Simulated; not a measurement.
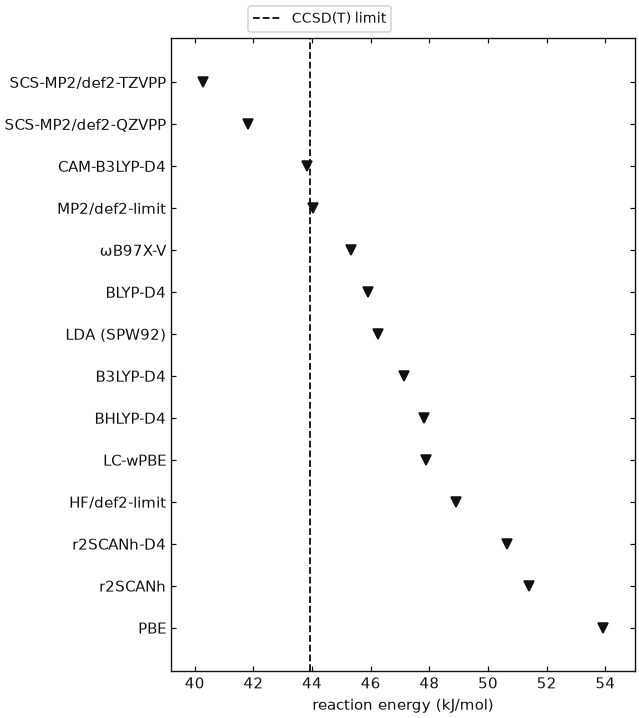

Electronic reaction energy of CH₆GeS (C[S][GeH3]) + C₂H₇N (CNC) → C₂H₉GeN (C[N](C)[GeH3]) + CH₄S (CS) (SMILES in brackets) at several levels (functionals in def2-TZVPP unless a basis is named), isolated molecules at PBE0-D4 triple-zeta geometries, minima by their frequencies, no zero-point or thermal terms. The line is frozen-core CCSD(T) at the basis limit (MP2 extrapolated from triple and quadruple zeta, plus CCSD(T) less MP2 in a smaller set). No dispersion term is added to LC-wPBE, r2SCANh and PBE. The distance of SCS-MP2/def2-TZVPP and SCS-MP2/def2-QZVPP to the limit includes basis error.

Q: What do zero-point energy and temperature add?

A: Zero-point change −9.1 kJ/mol; at 298.15 K and 1 bar the CCSD(T) limit plus thermal terms gives an enthalpy of reaction of 35.1 and a free energy of 36.8 kJ/mol (harmonic PBE0-D4 modes, ideal gas).

Q: Which level comes closest to the line (CCSD(T) limit), and which misses most?

A: Closest MP2/def2-limit (44.0 kJ/mol) and CAM-B3LYP-D4 (43.8 kJ/mol), against 43.9 kJ/mol; farthest PBE (53.9 kJ/mol).

Caveats: no scalar relativity up to krypton; outer-core shells are correlated without core-valence functions, which makes the correlated values less sure.
